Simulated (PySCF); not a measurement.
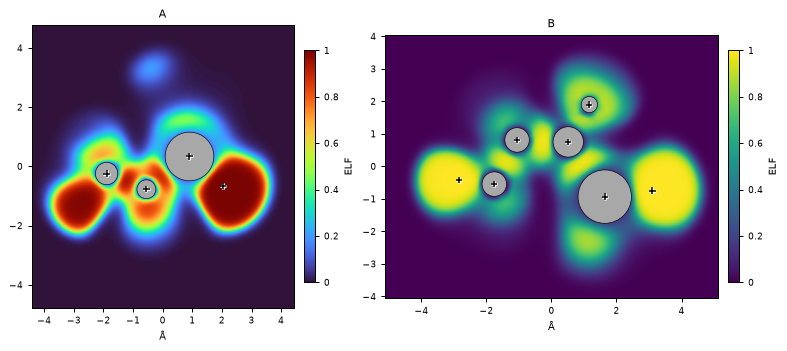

The ELF of 2 systems, each on a plane through atoms (crosses mark nuclei in the plane; grey discs cover the cores).

All numbers below come from CAM-B3LYP/def2-SVPD, SCF density, gas phase in PySCF.

System 1: C2H8BFGe (SMILES CC[B](F)[GeH3]), the plane of atoms C1, C2 and B3. Geometry: GFN2-xTB.

```xyz
13

C     1.4461    0.7671    0.0336
C     1.1057   -0.6882   -0.2848
B    -0.4193   -1.0619   -0.1509
F    -0.7492   -2.3280   -0.3398
Ge   -1.9279    0.2329    0.2509
H     1.1897    0.9985    1.0661
H     0.8828    1.4389   -0.6133
H     2.5066    0.9633   -0.1083
H     1.7030   -1.3493    0.3523
H     1.4308   -0.9179   -1.3061
H    -2.2150    1.1977   -0.8560
H    -1.7021    1.1421    1.4158
H    -3.2555   -0.3949    0.5228
```

System 2: CH11Ge2NSi (SMILES C[NH][GeH2][GeH2][SiH3]), the plane of atoms N2, Ge3 and H10. Geometry: GFN2-xTB.

```yaml
atoms:
  - { symbol: C, position_ang: [1.9319, -0.6925, -0.8984] }
  - { symbol: N, position_ang: [1.4342, 0.6571, -1.0888] }
  - { symbol: Ge, position_ang: [0.6461, 1.5742, 0.2843] }
  - { symbol: Ge, position_ang: [-1.0413, 0.1673, 1.2322] }
  - { symbol: Si, position_ang: [-2.4844, -1.0418, -0.1705] }
  - { symbol: H, position_ang: [2.8951, -0.7374, -0.3762] }
  - { symbol: H, position_ang: [1.2014, -1.2502, -0.3076] }
  - { symbol: H, position_ang: [2.0424, -1.1896, -1.8651] }
  - { symbol: H, position_ang: [2.0858, 1.1964, -1.6436] }
  - { symbol: H, position_ang: [0.1687, 2.8246, -0.4243] }
  - { symbol: H, position_ang: [1.6651, 2.1043, 1.3045] }
  - { symbol: H, position_ang: [-1.8125, 1.0435, 2.1995] }
  - { symbol: H, position_ang: [-0.3405, -0.7357, 2.2341] }
  - { symbol: H, position_ang: [-3.3708, -1.8892, 0.6291] }
  - { symbol: H, position_ang: [-1.7242, -1.8985, -1.0823] }
  - { symbol: H, position_ang: [-3.3047, -0.1236, -0.9609] }
```

Question: Which map belongs to which system?

Answer: Panel A is system 2, CH11Ge2NSi: the plane holds C, N, Ge and H. C–N (1.45 Å): the ELF peaks at about 0.95 between the atoms, as expected for localised, covalent bonding. Panel B is system 1, C2H8BFGe: the plane holds C, B, F, Ge and H. B–F (1.32 Å): the ELF peaks at about 0.85 between the atoms: a shared but strongly polarised pair.

Timing: of two timed runs behind this (TDDFT CAM-B3LYP/def2-SVPD; inputs of 13 to 16 atoms), the shorter took 59 s of wall time and the longer 2.1 min, on one thread of Arm Neoverse N1. The hosts were shared with other jobs.
